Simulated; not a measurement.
## Single-point calculation of HgSi₇

System: HgSi₇ (8 atoms in the cell).
Method: DFT, PBEsol, plane waves, PAW, no spin polarisation.

The structure was made by a generator, so it may or may not be a known phase.

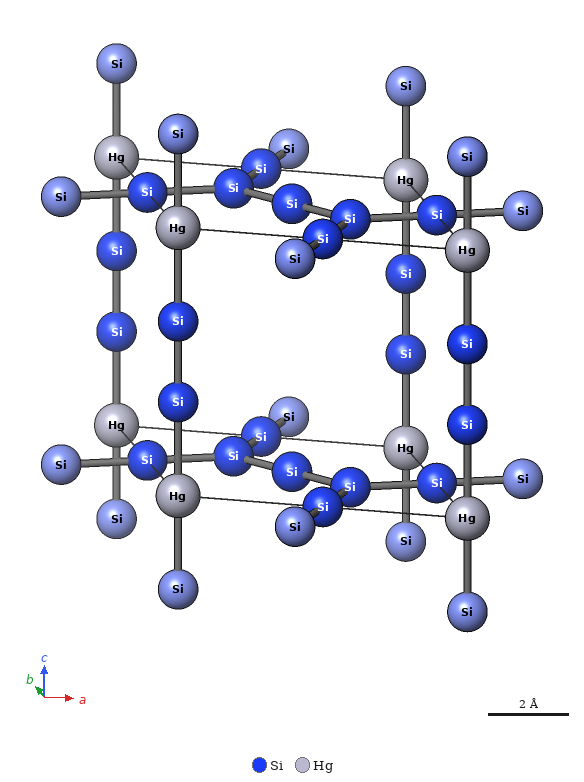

Figure 1. The input geometry (ball-and-stick view of the cell of the calculation, seen slightly off an axis; neighbours outside the cell are drawn fainter). An atom can appear more than once, as a periodic image. Near neighbours in the periodic cell (some may lie outside the picture): Si has 2 Si at 2.20 Å; Si has 3 Si at 2.20 Å; Si has 1 Hg at 2.41 Å and 1 Si at 2.08 Å; Hg has 2 Si at 2.41 Å.

Input file:
```yaml
crystal:
  lattice:
    - [7.6284733208, 0.0, 0.0]
    - [-3.8142366604, 6.606451688, 0.0]
    - [0.0, 0.0, 6.9021770823]
  atoms:
    - { symbol: Si, position: [0.5, 0.0, 0.0] }
    - { symbol: Si, position: [0.0, 0.5, 0.0] }
    - { symbol: Si, position: [0.5, 0.5, 0.0] }
    - { symbol: Si, position: [0.3333333333, 0.6666666667, 0.0] }
    - { symbol: Si, position: [0.6666666667, 0.3333333333, 0.0] }
    - { symbol: Si, position: [0.0, 0.0, 0.3495530201] }
    - { symbol: Si, position: [0.0, 0.0, 0.6504469799] }
    - { symbol: Hg, position: [0.0, 0.0, 0.0] }
basis:
  ecutwfc: 420
kpoints:
  mp_grid: { grid: [6, 6, 6] }
hamiltonian:
  xc: pbesol
scf:
  occupations: { method: gaussian, width: 0.3 }
  convergence: { dr2_threshold: 0.0001 }
output:
  forces: true
  eigenvalues: true
  stress: true
```

Hardware: 1 thread of INTEL XEON PLATINUM @ 2.30GHz (Emerald Rapids), 24 GiB of memory available, shared host.

Launch command:
```bash
dft run input.yaml --threads 1 --pin off --max-ram 2560MiB --backend cpu --events-out ev --progress --plain --runs-dir out
```

Output:
```
Warning: scf.convergence.dr2_threshold = 1e-4 eV is looser than this run's default, which is 1e-7 eV or tighter. The error in the forces grows as the threshold's square root, so leave the key out unless less accurate forces are enough
Warning: output.stress: scf.convergence.dr2_threshold = 1e-4 eV is looser than the 8e-10 eV advised for a printed stress (1e-10 eV for each atom of the cell: 8). What an SCF threshold leaves in a stress goes as its square root, and in the free energy as the threshold itself, and one threshold admits the most on a small cell: of the crystals measured, under no hybrid functional and no lock of the moments, on runs that ended without the residual-converged pass, on stresses that held no estimate of that error, the worst erred by over 100 MPa in a component at 1e-7 eV an atom and by under 5 at 1e-10. Set scf.convergence.dr2_threshold to 8e-10 eV or tighter. The threshold is an SCF's pass mark: one that does not reach it within its budget of iterations ends unconverged, or closes short of it on a stop that the run arms, and scf.convergence.dr2_threshold's page says what that costs each kind of run
Engine: dft, x86_64-unknown-linux-gnu
Pseudopotentials: kind: paw
Pseudopotential: Si, paw, valence charge 4, recommended cutoff 420 eV (normal), Si.paw
Pseudopotential: Hg, paw, valence charge 20, recommended cutoff 420 eV (normal), Hg.paw
Functional definition: PBEsol
  exchange = pbesol_x
  correlation = pbesol_c
Crystal: 8 atoms, lattice volume = 347.850 Å³
Basis set: ecut = 420 eV, 6773 PW (Γ), exchange–correlation on 108×108×96 points (8 copies of the dense FFT grid, shifted against one another)
Bands: 32, of which v1, the nominal top of the filled ones, is band 24 counted from 1 (23 counted from 0)
Symmetry: 24 space group operations
Space group: P6/mmm (ITA 191), of the structure as read, at distance tolerance 7.0e-5 Å
k-points: 28 of 216
Non-local potential: Si, projectors of the file, l = 0: 2, l = 1: 2, l = 2: 2
Non-local potential: Hg, projectors of the file, l = 0: 3, l = 1: 2, l = 2: 2, l = 3: 1
PAW form: soft (Blöchl's): semilocal exchange-correlation on the pseudo side does not see the compensation charge
PAW frozen core: Si, regenerated for the run's functional, and the local potential with it (the file was generated under x = pbe(κ = 0.804, μ = 0.2195149727645171), c = pbe(β = 0.06672455060314922))
PAW frozen core: Hg, regenerated for the run's functional, and the local potential with it (the file was generated under x = pbe(κ = 0.804, μ = 0.2195149727645171), c = pbe(β = 0.06672455060314922))
PAW one-centre angular grid: Si, 110 points (default); XC on 64 Gauss nodes
PAW one-centre angular grid: Hg, 590 points (default); XC on 64 Gauss nodes
Initial density: superposition of atomic densities (neutral atoms: chi_scale 0, normalization atom), corrected by the library's trained network
Initial wavefunctions: pseudopotential atomic-orbital guess
Functional: x = pbesol(κ = 0.804, μ = 0.12345679012345678), c = pbesol(β = 0.046)
SCF iter   1: F=—  HF=-18006.001203 eV  |F-HF|=—  |Δ(HF+E_count)|=         —  Δρ=6.36e-3  dr2=4.52e-1  ethr=1.77e-3  ⟨swp⟩=8.0  Hψ=4647  notcnv=0
preconditioner: auto → LDOS  [metal: Δε(μ)=0.021 eV  Ē_g=6.743 eV  σ=0.300 eV  W_gap=0.04  n_scr=46 (ndim 8)  ℏωp=12.6 eV  f_vac=0.232  D(μ)=4.62/eV (n_scr^D=20)  β→1.0]
SCF iter   2: F=—  HF=-18005.948206 eV  |F-HF|=—  |Δ(HF+E_count)|=   5.30e-2  Δρ=1.90e-3  dr2=1.22e-2  ethr=9.41e-4  ⟨swp⟩=1.2  Hψ=1213  notcnv=0
SCF iter   3: F=—  HF=-18005.951449 eV  |F-HF|=—  |Δ(HF+E_count)|=   3.24e-3  Δρ=6.07e-4  dr2=1.66e-3  ethr=2.53e-5  ⟨swp⟩=2.1  Hψ=1492  notcnv=0
SCF iter   4: F=—  HF=-18005.951382 eV  |F-HF|=—  |Δ(HF+E_count)|=   6.72e-5  Δρ=3.14e-4  dr2=3.63e-4  ethr=3.45e-6  ⟨swp⟩=2.0  Hψ=1306  notcnv=0
iter 5 did not close the SCF: its close was put off for the readings that it lacked (scf_convergence_deferred on its scf_iter line)
SCF iter   5: F=-18005.951295 eV  HF=-18005.951302 eV  |F-HF|=6.79e-6  |Δ(HF+E_count)|=   8.01e-5  Δρ=6.12e-5  dr2=2.55e-5  ethr=7.57e-7  ⟨swp⟩=2.0  Hψ=1263  notcnv=0
SCF iter   6: F=-18005.951303 eV  HF=-18005.951303 eV  |F-HF|=3.88e-7  |Δ(HF+E_count)|=   1.74e-6  Δρ=2.61e-5  dr2=2.99e-6  ethr=5.31e-8  ⟨swp⟩=7.9  Hψ=4579  notcnv=0
SCF 1 converged in 6 iterations: F = -18005.951303 eV  dr2 = 2.99e-6
  greatest PAW one-centre occupation: 1.000 electrons in one spin orbital (limit 2), on the Hg atom at site 7 (counted from 0), in its partial waves of l = 0
SCF converged after 6 iterations
Free energy (F): -18005.951303 eV
Harris-Foulkes:  -18005.951303 eV  (|F-HF|=3.88e-7)
Internal energy: -18005.662280 eV  (E = F + TS)
E sigma→0 (E₀):  -18005.806791 eV
Entropy (-TS):   -0.289023 eV (-36.128 meV/atom)
Fermi energy:    0.911805 eV
--- Per-component energies (eV) ---
  E_band       = -775.596385
  E_kinetic    = 866.770214
  E_local      = -6099.296469  (includes V_loc(G=0)·N_el)
  E_nonlocal   = 258.455751
  E_hartree    = 2613.739835
  E_xc         = -588.284675
  E_vxc        = -571.312380  (∫ρ·V_xc dr)
  E_paw        = -13290.323802  (= ΣΔE_a)
  E_vpaw       = -457.696067  (= ΣTr[D̂ρ^β])
  E_aug_tail   = 0.000953  (compensation charges beyond the density's cutoff)
  E_ewald      = -1767.273664
  E_core_change = 0.549576  (= ΣΔE_core)
  E_smearing   = -0.289023  (= −TS)
  E_closure    = -0.000000  (closes the sum)
  Σ components = -18005.951303   (vs F -18005.951303, Δ=0.00e0)
--- Forces (eV/Å), atoms counted from 1 ---
  atom   1  Si     0.00000000    -0.00000000     0.00000000
  atom   2  Si     0.00000000     0.00000000     0.00000000
  atom   3  Si    -0.00000000     0.00000000     0.00000000
  atom   4  Si    -0.00000000     0.00000000    -0.00000000
  atom   5  Si     0.00000000    -0.00000000     0.00000000
  atom   6  Si     0.00000000     0.00000000    -0.38900703
  atom   7  Si    -0.00000000    -0.00000000     0.38900703
  atom   8  Hg     0.00000000     0.00000000     0.00000000
  max |Σ_I F_I| component: 1.11e-16 eV/Å
--- Stress (GPa, compression-positive) ---
       -0.841240       0.000000       0.000000
        0.000000      -0.841240       0.000000
        0.000000       0.000000      -0.525525
  P = ⅓ Tr σ = -0.7360 GPa (-7.360 kbar)
--- Band table (eV; the first three rows and the last of 28) ---
  k-point 0: bands = ["-114.5129", "-63.0686", "-62.7947", "-62.7947", "-9.7115", "-8.6503", "-7.7757", "-6.8618", "-6.8618", "-6.4230", "-6.4230", "-6.2963", "-5.8976", "-5.8976", "-4.2245", "-3.5811", "-2.9988", "-2.9988", "-1.3696", "-0.3271", "-0.3271", "0.6291", "0.7284", "1.0848", "1.0848", "1.1466", "1.1466", "2.5851", "3.3612", "3.3612", "3.6990", "3.6990"]
  k-point 1: bands = ["-114.5129", "-63.0686", "-62.7947", "-62.7947", "-9.7097", "-8.5609", "-7.7754", "-6.8615", "-6.8615", "-6.5871", "-6.4245", "-6.4245", "-5.8976", "-5.8976", "-4.3929", "-2.9961", "-2.9961", "-2.9742", "-1.3761", "-0.2568", "-0.2568", "0.6162", "0.7223", "0.9780", "0.9780", "1.1292", "1.1292", "2.5859", "3.2885", "3.2885", "3.5373", "3.7000"]
  k-point 2: bands = ["-114.5129", "-63.0686", "-62.7947", "-62.7947", "-9.7062", "-8.3046", "-7.7748", "-7.1621", "-6.8607", "-6.8607", "-6.4273", "-6.4273", "-5.8975", "-5.8975", "-4.4908", "-2.9907", "-2.9907", "-1.9683", "-1.3038", "-0.0636", "-0.0636", "0.5910", "0.6752", "0.7104", "0.7104", "1.0952", "1.0952", "2.0978", "2.5875", "3.1806", "3.1806", "3.7022"]
  k-point 27: bands = ["-114.5129", "-63.0686", "-62.7947", "-62.7947", "-9.0959", "-9.0959", "-8.0492", "-7.5556", "-6.8962", "-6.4296", "-6.4296", "-5.9698", "-5.9698", "-4.7020", "-4.7020", "-4.5586", "-2.5494", "-1.0597", "-0.9820", "-0.9820", "-0.0085", "0.5145", "0.5145", "0.6242", "0.6242", "1.1044", "1.4354", "1.7497", "1.7497", "3.5013", "3.5013", "3.9407"]
```

Summary:

```tsv
quantity	value
outcome	converged
space group (tolerance 0.01 Å)	P6/mmm (191)
electrons treated	48
free energy	−18005.9513 eV
Fermi energy	0.912 eV
gap on the k-point mesh	none (metallic)
pressure	−0.74 GPa
largest force (length of the vector)	0.389 eV/Å
wall time	11 s
peak memory	0.66 GiB
```

Settings chosen away from the usual ones: scf.convergence.dr2_threshold set to 0.0001; hamiltonian.xc set to pbesol (from pbe); scf.occupations.width set to 0.3 (from 0.1). These settings are looser than, or depart from, a standard set-up, so the numbers are not reference values for this system. The program warns: the SCF threshold is loose for the printed forces; the SCF threshold is looser than advised for the printed stress. Spin–orbit coupling is left out, which matters for Hg.
